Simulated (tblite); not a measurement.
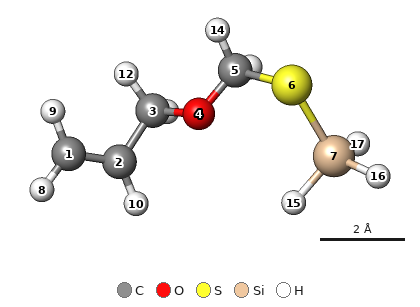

**Figure 1.** The starting structure (ball-and-stick view, seen on its broad side; atoms are numbered from 1 in the order of the input).

# Geometry relaxation of C$_{4}$H$_{10}$OSSi (part 1 of 3)

System: C$_{4}$H$_{10}$OSSi, SMILES C=CCOCS[SiH3].
Method: GFN2-xTB geometry optimisation, gas phase (tblite 0.8.0).

It belongs to a series of runs on one base structure; here: C replaced by Si.

## Input file
```
{"job": {"kind": "relax", "xc": "GFN2-xTB", "basis": "xTB"}, "charge": 0, "multiplicity": 1}
C     -3.222300     0.550600     0.428200
C     -2.055500    -0.068300     0.568900
C     -1.162700    -0.087700    -0.633400
O     -0.015500     0.574000    -0.252700
C      0.946200     0.667900    -1.223500
S      2.340100     1.548200    -0.470200
Si     3.138300     0.277300     1.037800
H     -3.929200     0.612500     1.276400
H     -3.493800     1.011800    -0.535000
H     -1.762300    -0.537200     1.519300
H     -0.892700    -1.139700    -0.873400
H     -1.701200     0.357700    -1.480900
H      1.245100    -0.332400    -1.558000
H      0.640100     1.318000    -2.082600
H      2.060800    -0.068000     2.001800
H      4.206300     0.946800     1.836500
H      3.651400    -0.969800     0.430800
```

The first line tells a small driver script what to run in tblite; the rest is the geometry in Å.

Run on 1 CPU thread, shared host.

Launch command:
```bash
OMP_NUM_THREADS=1 python <driver script> task.json out
```

## The program's output
```
step      E/eV     max force
  0    -616.95151    1.474
  1    -617.07182    0.707
  2    -617.13393    0.598
  3    -617.15523    0.658
  4    -617.18107    0.376
  5    -617.20879    0.330
  6    -617.21939    0.311
  7    -617.23609    0.261
  8    -617.24703    0.232
  9    -617.25630    0.189
 10    -617.26254    0.184
 11    -617.26799    0.157
 12    -617.27268    0.160
 13    -617.27697    0.155
 14    -617.28004    0.126
 15    -617.28205    0.103
 16    -617.28359    0.116
 17    -617.28505    0.112
 18    -617.28647    0.082
 19    -617.28767    0.083
 20    -617.28875    0.077
 21    -617.28997    0.092
 22    -617.29148    0.096
 23    -617.29308    0.093
 24    -617.29444    0.089
 25    -617.29555    0.093
 26    -617.29667    0.103
 27    -617.29792    0.110
 28    -617.29913    0.112
 29    -617.30009    0.106
 30    -617.30080    0.090
 31    -617.30138    0.068
 32    -617.30190    0.064
 33    -617.30233    0.047
 34    -617.30270    0.051
 35    -617.30304    0.051
 36    -617.30337    0.047
 37    -617.30368    0.047
 38    -617.30403    0.054
 39    -617.30455    0.068
 40    -617.30540    0.097
 41    -617.30663    0.108
 42    -617.30797    0.091
 43    -617.30911    0.081
 44    -617.31015    0.077
 45    -617.31162    0.114
 46    -617.31361    0.140
 47    -617.31543    0.111
 48    -617.31676    0.071
 49    -617.31778    0.079
 50    -617.31861    0.123
 51    -617.31979    0.122
 52    -617.32131    0.067
 53    -617.32286    0.075
 54    -617.32386    0.078
 55    -617.32553    0.104
 56    -617.32693    0.084
 57    -617.32798    0.070
 58    -617.32866    0.081
 59    -617.32938    0.103
 60    -617.33029    0.090
 61    -617.33241    0.089
 62    -617.33344    0.095
 63    -617.33496    0.085
 64    -617.33617    0.090
 65    -617.33737    0.073
 66    -617.33835    0.083
 67    -617.33939    0.102
 68    -617.34082    0.118
 69    -617.34476    0.137
 70    -617.34765    0.135
 71    -617.35290    0.173
 72    -617.35668    0.168
 73    -617.36051    0.201
 74    -617.36428    0.227
 75    -617.36855    0.171
 76    -617.37637    0.207
 77    -617.37908    0.114
 78    -617.38141    0.081
 79    -617.38364    0.112
 80    -617.38475    0.117
 81    -617.38596    0.106
 82    -617.38805    0.066
 83    -617.38905    0.070
 84    -617.39042    0.079
 85    -617.39134    0.081
 86    -617.39219    0.069
 87    -617.39289    0.049
 88    -617.39333    0.051
 89    -617.39361    0.040
 90    -617.39387    0.046
 91    -617.39423    0.040
 92    -617.39470    0.031
 93    -617.39493    0.032
 94    -617.39511    0.032
 95    -617.39531    0.031
 96    -617.39560    0.041
 97    -617.39603    0.071
 98    -617.39664    0.084
 99    -617.39742    0.083
100    -617.39831    0.064
101    -617.39920    0.056
102    -617.39993    0.068
103    -617.40040    0.079
104    -617.40073    0.047
105    -617.40092    0.028
106    -617.40105    0.028
107    -617.40114    0.028
108    -617.40126    0.026
109    -617.40137    0.024
110    -617.40147    0.032
111    -617.40158    0.024
112    -617.40169    0.026
113    -617.40178    0.025
114    -617.40185    0.017
115    -617.40192    0.018
116    -617.40197    0.018
117    -617.40201    0.017
118    -617.40203    0.010
```

## Trajectory as extended XYZ (Å, eV, eV/Å), 29 of the 119 frames kept, from step=0 to step=118
```
17
Properties=species:S:1:pos:R:3:forces:R:3 step=0 energy=-616.95151
C    -3.2223    0.5506    0.4282   -0.3420  -0.0190   0.6410
C    -2.0555   -0.0683    0.5689   -1.0940   0.2180  -0.0810
C    -1.1627   -0.0877   -0.6334   -0.3570  -1.3130   0.5670
O    -0.0155    0.5740   -0.2527    0.3500   0.7990   0.4990
C     0.9462    0.6679   -1.2235    0.4190   0.3960  -0.3180
S     2.3401    1.5482   -0.4702    0.3650   0.5090  -0.3820
Si    3.1383    0.2773    1.0378    0.0600  -0.6790   1.0860
H    -3.9292    0.6125    1.2764    0.4200   0.0670  -0.8330
H    -3.4938    1.0118   -0.5350   -0.0150  -0.2780   0.8490
H    -1.7623   -0.5372    1.5193    0.0550   0.3030  -0.7700
H    -0.8927   -1.1397   -0.8734   -0.1540   0.0810  -0.2330
H    -1.7012    0.3577   -1.4809    0.3360   0.0800  -0.0780
H     1.2451   -0.3324   -1.5580    0.1780   0.0000  -0.2830
H     0.6401    1.3180   -2.0826    0.1270  -0.5060   0.3590
H     2.0608   -0.0680    2.0018    0.2580   0.1030  -0.3940
H     4.2063    0.9468    1.8365   -0.4820  -0.0840  -0.6430
H     3.6514   -0.9698    0.4308   -0.1240   0.3230   0.0120
17
Properties=species:S:1:pos:R:3:forces:R:3 step=4 energy=-617.18107
C    -3.2436    0.5536    0.4496   -0.3580   0.0980   0.0620
C    -2.1000   -0.0754    0.5551    0.3170  -0.1930  -0.0420
C    -1.1685   -0.1205   -0.6065    0.2220   0.0050  -0.1440
O    -0.0108    0.6037   -0.2332    0.0850  -0.1310   0.0980
C     0.9733    0.6806   -1.2130    0.0050   0.0460   0.1060
S     2.3856    1.5679   -0.4836    0.1880  -0.1790   0.0300
Si    3.1321    0.2466    1.0764   -0.1930   0.1100  -0.2510
H    -3.9378    0.6249    1.2581   -0.2170   0.0680   0.1850
H    -3.5097    1.0025   -0.4866   -0.2640   0.1480  -0.0910
H    -1.7575   -0.5201    1.4733    0.0370  -0.0780   0.0520
H    -0.8975   -1.1532   -0.8875    0.0300   0.0180   0.0860
H    -1.6606    0.3503   -1.4711    0.1620   0.0020  -0.0890
H     1.2615   -0.3210   -1.5751    0.1300   0.1170   0.0860
H     0.6460    1.2894   -2.0711    0.0730  -0.0490   0.0620
H     2.0574   -0.0673    1.9880   -0.2610  -0.0690   0.0900
H     4.1795    0.9507    1.7896    0.0420   0.1680  -0.1430
H     3.6436   -0.9515    0.4277    0.0030  -0.0810  -0.0960
17
Properties=species:S:1:pos:R:3:forces:R:3 step=8 energy=-617.24703
C    -3.2771    0.5506    0.4631    0.1490  -0.0420  -0.0550
C    -2.1163   -0.0805    0.5390   -0.0450   0.1800  -0.0060
C    -1.1451   -0.1253   -0.6082   -0.0930   0.1410   0.0580
O     0.0183    0.5846   -0.1997   -0.0140  -0.1430  -0.0170
C     0.9977    0.6903   -1.1845    0.0070  -0.1040   0.0190
S     2.4398    1.5514   -0.5007   -0.0860   0.1160  -0.0740
Si    3.0931    0.2381    1.0678    0.0900  -0.1110   0.0730
H    -3.9764    0.6400    1.2817    0.1860  -0.1300  -0.0490
H    -3.5776    1.0225   -0.4617   -0.0400  -0.0420   0.0750
H    -1.7508   -0.5292    1.4546   -0.1330   0.0170  -0.0780
H    -0.8839   -1.1643   -0.8763    0.0380   0.0610   0.0900
H    -1.5975    0.3500   -1.4934    0.1250   0.0110   0.0170
H     1.3042   -0.2945   -1.5584    0.0970  -0.1560   0.0680
H     0.6631    1.2751   -2.0498   -0.0570   0.1560   0.0400
H     2.0064   -0.0786    1.9869    0.0050   0.0240  -0.1160
H     4.1616    0.9863    1.7214   -0.1180  -0.0050  -0.1000
H     3.6335   -0.9550    0.4082   -0.1120   0.0270   0.0540
17
Properties=species:S:1:pos:R:3:forces:R:3 step=13 energy=-617.27697
C    -3.2803    0.5539    0.4571   -0.0510   0.0300  -0.0060
C    -2.1129   -0.0543    0.5254   -0.0370  -0.0160   0.0110
C    -1.1330   -0.1110   -0.6021    0.0800  -0.0500   0.0000
O     0.0446    0.5549   -0.1802    0.1230   0.0540   0.0750
C     1.0109    0.6735   -1.1751    0.0770   0.0540   0.0050
S     2.4442    1.5598   -0.5081   -0.0650   0.0030   0.0140
Si    3.0786    0.2297    1.0580   -0.0510   0.0680  -0.0430
H    -3.9536    0.6081    1.2946    0.0120  -0.0720   0.0310
H    -3.6205    1.0281   -0.4472    0.0110   0.0420  -0.0590
H    -1.7795   -0.5285    1.4354    0.0290   0.0160   0.0620
H    -0.8792   -1.1546   -0.8468   -0.0440  -0.0840  -0.0250
H    -1.5420    0.3621   -1.5037   -0.0040   0.0860  -0.0340
H     1.3433   -0.3130   -1.5375   -0.0560   0.0750  -0.0430
H     0.6576    1.2879   -2.0178   -0.0090  -0.1540   0.0170
H     1.9784   -0.0782    1.9576   -0.0220   0.0190  -0.0390
H     4.1345    1.0087    1.6735    0.0390   0.0160   0.0550
H     3.6019   -0.9655    0.4070   -0.0340  -0.0870  -0.0220
17
Properties=species:S:1:pos:R:3:forces:R:3 step=17 energy=-617.28505
C    -3.2832    0.5573    0.4527    0.0240  -0.0440  -0.0080
C    -2.1136   -0.0487    0.5208    0.0470   0.0010   0.0160
C    -1.1193   -0.1089   -0.5979   -0.0340   0.0180   0.0180
O     0.0638    0.5482   -0.1658   -0.0400  -0.1050  -0.0030
C     1.0228    0.6725   -1.1679   -0.0630  -0.0190   0.0050
S     2.4396    1.5716   -0.5073    0.0480   0.0440  -0.0180
Si    3.0729    0.2343    1.0485    0.0240  -0.0110   0.0030
H    -3.9449    0.5844    1.3018   -0.0360   0.0040  -0.0530
H    -3.6289    1.0355   -0.4500    0.0170   0.0050   0.0410
H    -1.7859   -0.5211    1.4361    0.0190   0.0260   0.0040
H    -0.8863   -1.1611   -0.8424    0.0070   0.0590  -0.0170
H    -1.5192    0.3773   -1.5017    0.0540   0.0050   0.0560
H     1.3472   -0.3102   -1.5411    0.0380  -0.0070   0.0070
H     0.6502    1.2679   -2.0107   -0.0310   0.0050  -0.0590
H     1.9665   -0.0732    1.9401   -0.0210   0.0280  -0.0150
H     4.1298    1.0144    1.6687   -0.0040  -0.0380   0.0210
H     3.5816   -0.9789    0.4062   -0.0480   0.0280   0.0020
17
Properties=species:S:1:pos:R:3:forces:R:3 step=21 energy=-617.28997
C    -3.2819    0.5504    0.4493   -0.0090   0.0160   0.0300
C    -2.1076   -0.0443    0.5238   -0.0260  -0.0070   0.0150
C    -1.1143   -0.1066   -0.5911    0.0390  -0.0040   0.0030
O     0.0768    0.5239   -0.1538    0.0720   0.0570  -0.0040
C     1.0217    0.6697   -1.1652    0.0640  -0.0160  -0.0340
S     2.4404    1.5850   -0.5131   -0.0440  -0.0620  -0.0260
Si    3.0702    0.2390    1.0422   -0.0510   0.0310  -0.0070
H    -3.9484    0.5681    1.2936   -0.0490   0.0090  -0.0010
H    -3.6289    1.0419   -0.4445    0.0290  -0.0300  -0.0210
H    -1.7826   -0.5112    1.4418    0.0310  -0.0130   0.0180
H    -0.8911   -1.1562   -0.8458   -0.0250  -0.0350  -0.0340
H    -1.4951    0.3940   -1.4915   -0.0390   0.0370  -0.0060
H     1.3593   -0.3077   -1.5411    0.0550  -0.0180   0.0060
H     0.6370    1.2521   -2.0154   -0.0280   0.0150   0.0760
H     1.9534   -0.0610    1.9236   -0.0120   0.0370   0.0020
H     4.1279    1.0083    1.6734    0.0050  -0.0360   0.0070
H     3.5561   -0.9837    0.4040   -0.0110   0.0210  -0.0240
17
Properties=species:S:1:pos:R:3:forces:R:3 step=25 energy=-617.29555
C    -3.2801    0.5441    0.4528    0.0150   0.0050  -0.0100
C    -2.1013   -0.0429    0.5330    0.0200   0.0200   0.0200
C    -1.1034   -0.1025   -0.5823   -0.0390   0.0220  -0.0040
O     0.1017    0.5031   -0.1450   -0.0280  -0.0530   0.0000
C     1.0308    0.6598   -1.1694    0.0120  -0.0140   0.0390
S     2.4377    1.5897   -0.5271    0.0620   0.0670  -0.0190
Si    3.0564    0.2504    1.0342   -0.0110  -0.0260   0.0180
H    -3.9685    0.5550    1.2808    0.0410  -0.0040   0.0160
H    -3.6168    1.0387   -0.4433    0.0180  -0.0450  -0.0450
H    -1.7690   -0.5027    1.4526   -0.0090  -0.0310   0.0000
H    -0.9035   -1.1531   -0.8605   -0.0160   0.0330   0.0170
H    -1.4782    0.4206   -1.4741   -0.0370   0.0150   0.0170
H     1.3884   -0.3114   -1.5422   -0.0190  -0.0070  -0.0490
H     0.6145    1.2394   -2.0057    0.0490  -0.0180   0.0140
H     1.9338   -0.0349    1.9088   -0.0450   0.0280   0.0430
H     4.1271    0.9871    1.6828   -0.0110  -0.0090  -0.0290
H     3.5234   -0.9789    0.3946   -0.0020   0.0150  -0.0260
17
Properties=species:S:1:pos:R:3:forces:R:3 step=30 energy=-617.30080
C    -3.2736    0.5389    0.4533    0.0050  -0.0250  -0.0070
C    -2.0904   -0.0366    0.5463   -0.0090  -0.0190  -0.0050
C    -1.1009   -0.0931   -0.5743    0.0340  -0.0060   0.0080
O     0.1232    0.4714   -0.1358    0.0390   0.0170   0.0010
C     1.0445    0.6474   -1.1652    0.0080   0.0210  -0.0250
S     2.4487    1.6025   -0.5406   -0.0520  -0.0700   0.0210
Si    3.0348    0.2571    1.0306   -0.0030  -0.0100   0.0250
H    -3.9712    0.5430    1.2732    0.0240   0.0200   0.0050
H    -3.5993    1.0186   -0.4554   -0.0130  -0.0120   0.0040
H    -1.7604   -0.5040    1.4625    0.0000   0.0050   0.0130
H    -0.9242   -1.1413   -0.8701   -0.0300  -0.0250  -0.0250
H    -1.4763    0.4524   -1.4522    0.0070   0.0250   0.0160
H     1.4099   -0.3154   -1.5561   -0.0110   0.0240   0.0160
H     0.6106    1.2245   -1.9922    0.0280   0.0200  -0.0300
H     1.9037    0.0011    1.9074    0.0110   0.0240   0.0010
H     4.1232    0.9647    1.6817   -0.0080   0.0080  -0.0210
H     3.4909   -0.9696    0.3769   -0.0300   0.0050   0.0030
17
Properties=species:S:1:pos:R:3:forces:R:3 step=34 energy=-617.30270
C    -3.2699    0.5316    0.4517   -0.0020   0.0050   0.0070
C    -2.0850   -0.0386    0.5506    0.0090  -0.0020   0.0080
C    -1.0954   -0.0911   -0.5700   -0.0200  -0.0130  -0.0130
O     0.1353    0.4597   -0.1335   -0.0280  -0.0020  -0.0270
C     1.0487    0.6455   -1.1681   -0.0050  -0.0120  -0.0120
S     2.4473    1.5976   -0.5402    0.0220   0.0460   0.0020
Si    3.0257    0.2571    1.0339    0.0010  -0.0050   0.0030
H    -3.9666    0.5427    1.2715    0.0000   0.0000   0.0140
H    -3.5950    1.0069   -0.4593   -0.0120  -0.0080   0.0000
H    -1.7572   -0.5031    1.4689    0.0120   0.0060   0.0120
H    -0.9382   -1.1391   -0.8794    0.0210   0.0020  -0.0210
H    -1.4724    0.4697   -1.4377    0.0220   0.0090   0.0010
H     1.4159   -0.3138   -1.5607    0.0060  -0.0260  -0.0220
H     0.6153    1.2235   -1.9948   -0.0080   0.0200   0.0010
H     1.8926    0.0208    1.9096   -0.0110   0.0000   0.0370
H     4.1210    0.9584    1.6769    0.0160   0.0200  -0.0030
H     3.4709   -0.9662    0.3706   -0.0220  -0.0390   0.0130
17
Properties=species:S:1:pos:R:3:forces:R:3 step=38 energy=-617.30403
C    -3.2674    0.5271    0.4531    0.0060   0.0000   0.0160
C    -2.0808   -0.0404    0.5542   -0.0010   0.0060  -0.0170
C    -1.0945   -0.0924   -0.5705    0.0120   0.0180  -0.0120
O     0.1403    0.4516   -0.1375    0.0250  -0.0150   0.0140
C     1.0522    0.6429   -1.1734    0.0080   0.0090   0.0100
S     2.4484    1.6007   -0.5389   -0.0200  -0.0360   0.0000
Si    3.0190    0.2561    1.0379   -0.0100   0.0140  -0.0040
H    -3.9623    0.5426    1.2746    0.0000  -0.0060   0.0070
H    -3.5965    0.9960   -0.4605    0.0020  -0.0140   0.0180
H    -1.7520   -0.5003    1.4753    0.0150   0.0170  -0.0210
H    -0.9429   -1.1379   -0.8918    0.0090   0.0170  -0.0090
H    -1.4652    0.4840   -1.4296   -0.0360  -0.0180  -0.0340
H     1.4211   -0.3164   -1.5688   -0.0020   0.0360  -0.0140
H     0.6180    1.2275   -1.9959   -0.0030  -0.0180   0.0110
H     1.8843    0.0347    1.9199    0.0360   0.0040   0.0050
H     4.1220    0.9592    1.6706   -0.0110  -0.0170  -0.0120
H     3.4494   -0.9736    0.3715   -0.0320   0.0020   0.0430
17
Properties=species:S:1:pos:R:3:forces:R:3 step=42 energy=-617.30797
C    -3.2565    0.5122    0.4661   -0.0040  -0.0280  -0.0410
C    -2.0630   -0.0422    0.5579    0.0070   0.0260  -0.0060
C    -1.0880   -0.0870   -0.5792    0.0230   0.0180  -0.0020
O     0.1653    0.4136   -0.1454   -0.0060   0.0300   0.0050
C     1.0648    0.6360   -1.1854   -0.0070   0.0130   0.0070
S     2.4484    1.6004   -0.5363   -0.0230   0.0040  -0.0780
Si    2.9903    0.2620    1.0468    0.0320  -0.0630   0.0580
H    -3.9505    0.5362    1.2879    0.0370  -0.0330   0.0350
H    -3.5991    0.9532   -0.4544   -0.0280   0.0460  -0.0360
H    -1.7225   -0.4795    1.4846    0.0710  -0.0180  -0.0250
H    -0.9526   -1.1214   -0.9388   -0.0590  -0.0270   0.0200
H    -1.4570    0.5215   -1.4178   -0.0160  -0.0180  -0.0040
H     1.4414   -0.3090   -1.6065    0.0160   0.0230   0.0120
H     0.6192    1.2302   -1.9936   -0.0310   0.0080   0.0020
H     1.8735    0.0846    1.9593    0.0060   0.0190   0.0190
H     4.1219    0.9502    1.6462   -0.0050  -0.0460  -0.0120
H     3.3574   -0.9993    0.3989   -0.0130   0.0450   0.0450
17
Properties=species:S:1:pos:R:3:forces:R:3 step=46 energy=-617.31361
C    -3.2439    0.4868    0.4720    0.0030   0.0150   0.0190
C    -2.0358   -0.0369    0.5581    0.0010  -0.0140  -0.0110
C    -1.0782   -0.0778   -0.5930   -0.0550  -0.0410  -0.0160
O     0.1913    0.3752   -0.1586   -0.0380  -0.0040  -0.0630
C     1.0751    0.6321   -1.2029   -0.0130   0.0170  -0.0370
S     2.4470    1.5963   -0.5439    0.1040  -0.0280   0.0800
Si    2.9568    0.2630    1.0686   -0.0820   0.1010  -0.0530
H    -3.9166    0.5151    1.3131    0.0240  -0.0360  -0.0440
H    -3.6099    0.9089   -0.4518   -0.0030  -0.0090   0.0670
H    -1.6632   -0.4544    1.4832    0.0090   0.0150  -0.0480
H    -0.9822   -1.1045   -0.9906   -0.0260   0.0040   0.0640
H    -1.4529    0.5610   -1.4068    0.0590   0.0100  -0.0050
H     1.4676   -0.2925   -1.6528   -0.0270  -0.0120   0.0270
H     0.6097    1.2374   -1.9911   -0.0210   0.0150  -0.0130
H     1.8661    0.1545    2.0206   -0.0380   0.0430   0.0290
H     4.1259    0.9251    1.6143    0.0670  -0.0300   0.0260
H     3.2362   -1.0277    0.4518    0.0360  -0.0460  -0.0240
17
Properties=species:S:1:pos:R:3:forces:R:3 step=51 energy=-617.31979
C    -3.2318    0.4702    0.4825   -0.0100  -0.0120   0.0140
C    -2.0162   -0.0350    0.5531    0.0050   0.0310   0.0030
C    -1.0773   -0.0738   -0.6092    0.0380   0.0290  -0.0010
O     0.2051    0.3470   -0.1792    0.0130   0.0210   0.0360
C     1.0827    0.6350   -1.2204   -0.0020  -0.0170   0.0160
S     2.4635    1.5876   -0.5457   -0.0680   0.0380  -0.0640
Si    2.9208    0.2731    1.0844    0.0630  -0.0870   0.0580
H    -3.8938    0.4886    1.3282   -0.0310  -0.0230   0.0620
H    -3.6205    0.8772   -0.4357   -0.0160   0.0210  -0.0190
H    -1.6137   -0.4354    1.4711   -0.0130  -0.0190   0.0240
H    -1.0138   -1.0982   -1.0123    0.0170  -0.0240  -0.0280
H    -1.4379    0.5913   -1.4063    0.0020  -0.0300  -0.0450
H     1.4809   -0.2806   -1.6804   -0.0120  -0.0100  -0.0440
H     0.6007    1.2479   -1.9927    0.0590   0.0260  -0.0160
H     1.8514    0.2237    2.0690   -0.0060   0.0560  -0.0360
H     4.1382    0.8867    1.5940   -0.0250  -0.0540   0.0090
H     3.1548   -1.0440    0.4898   -0.0140   0.0540   0.0290
17
Properties=species:S:1:pos:R:3:forces:R:3 step=55 energy=-617.32553
C    -3.2181    0.4466    0.5039   -0.0320  -0.0360  -0.0180
C    -1.9875   -0.0249    0.5468   -0.0360  -0.0040   0.0230
C    -1.0692   -0.0641   -0.6334   -0.0270  -0.0250   0.0310
O     0.2258    0.3146   -0.2051   -0.0240   0.0260  -0.0450
C     1.0923    0.6344   -1.2452    0.0200  -0.0050  -0.0150
S     2.4641    1.5806   -0.5490    0.0560  -0.0460   0.0530
Si    2.8854    0.2753    1.1136   -0.0420   0.0770  -0.0550
H    -3.8638    0.4438    1.3652    0.0310   0.0120  -0.0070
H    -3.6372    0.8336   -0.4108   -0.0280   0.0190   0.0220
H    -1.5561   -0.4082    1.4598   -0.0050  -0.0160   0.0020
H    -1.0435   -1.0871   -1.0527    0.0460   0.0620   0.0020
H    -1.4187    0.6209   -1.4215    0.0010  -0.0520   0.0380
H     1.4881   -0.2669   -1.7362    0.0120   0.0090  -0.0150
H     0.6082    1.2696   -1.9994    0.0320  -0.0040   0.0180
H     1.8398    0.3349    2.1237   -0.0090   0.0380  -0.0480
H     4.1508    0.8216    1.5728    0.0210  -0.0110   0.0350
H     3.0328   -1.0632    0.5576   -0.0180  -0.0430  -0.0210
```

Run time: the GFN2-xTB geometry optimisation behind this (17 atoms in its input) needed 0.92 s (wall time) on one thread of Arm Neoverse V1, with a peak memory of 0.18 GiB. The machine was shared, so the time is rough.
